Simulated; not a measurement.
## SiSe2 monolayer (2H): optical mode 6 A2'' against strain, fitted and tested on a withheld row

System: SiSe2 monolayer (2H), 1 Si and 2 Se in the cell. From the study “SiSe2 monolayer (2H): modes against uniaxial strain along a, the zigzag direction, with the width clamped”.

Method: DFT PBE, scalar-relativistic, plane waves, PAW; PAW set soft_1. Settings shared by all rows: cutoff 420 eV. The width is clamped, so the contraction across the strain that a free sheet shows is left out. These are harmonic frequencies at zero temperature: anharmonic shifts, linewidths and thermal expansion are left out. The starting cell was built on a prototype and not taken from a measurement. Only the zone centre was solved, so an instability at another wavevector cannot show here.

Optical modes are counted from below at rest and tracked from member to member by their patterns, and modes that stay within 0.3 cm⁻¹ of each other stand once; imaginary frequencies occur in the series; the cell is clamped and the atoms are relaxed; all runs use 15×15×1 k points and Methfessel-Paxton smearing of 0.2 eV.

Results; the value marked ? is withheld:

| strain (%) | optical mode 6 A2'' (cm⁻¹) |
| --- | --- |
| -3 | 346.82 |
| -2 | 351.28 |
| -1 | ? |
| 0 | 355.86 |
| 1 | 356.30 |
| 2 | 356.04 |
| 3 | 355.33 |
| 4 | 354.19 |
| 5 | 352.43 |

**Question.** Fit the rows given and predict the optical mode 6 A2'' at strain = -1 %.

**Law.** A mode that keeps its pattern shifts smoothly with strain, linearly at first; a cubic holds the slope and its change. In symbols, ω = c0 + c1 x + c2 x² + c3 x³, x in %, with optical mode 6 A2'' in cm⁻¹.

**Fit.** Least squares on 8 rows gives c0 = 355.777, c1 = 1.0968, c2 = -0.52167 and c3 = 0.034409.

| strain (%) | computed | fit | computed − fit |
| --- | --- | --- | --- |
| -3 | 346.82 | 346.863 | -0.043 |
| -2 | 351.28 | 351.221 | 0.059 |
| 0 | 355.86 | 355.777 | 0.083 |
| 1 | 356.30 | 356.387 | -0.087 |
| 2 | 356.04 | 356.159 | -0.119 |
| 3 | 355.33 | 355.301 | 0.029 |
| 4 | 354.19 | 354.020 | 0.170 |
| 5 | 352.43 | 352.520 | -0.090 |

At zero strain the mode shifts by 1.1 cm⁻¹, or 0.308 %, for each percent of strain.

**Prediction.** At strain = -1 % the law predicts 354.124 cm⁻¹. The computed value is 354.33 cm⁻¹, 0.206 above the prediction (0.1 % of it). The row lies between fitted rows, so this is an interpolation. The miss is 2.2 times the rms residual of the fit, 0.095.

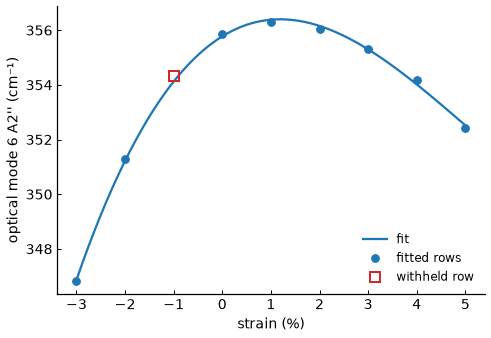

The rows, the fitted law and the withheld row.

Wall times in the study that this comes from, which may hold more runs than are used here (PBE, SiSe2, 3 atoms, cutoff 420 eV), all on 4 threads of Arm Neoverse V1, shared host:

| run | k-mesh | runs | wall time |
| --- | --- | --- | --- |
| cell relaxation | 6×6×1 | 1 | 10 s |
| cell relaxation | 15×15×1 | 2 | 21 to 27 s each |
| DFPT phonons | 15×15×1 | 9 | 80 s to 2.3 min each |
| relaxation of atoms | 15×15×1 | 8 | 42 to 54 s each |

[Hosts, paths, dates, database ids (printed as entryN), source tags and the programs' standing remarks are cut or masked in the printed files.]
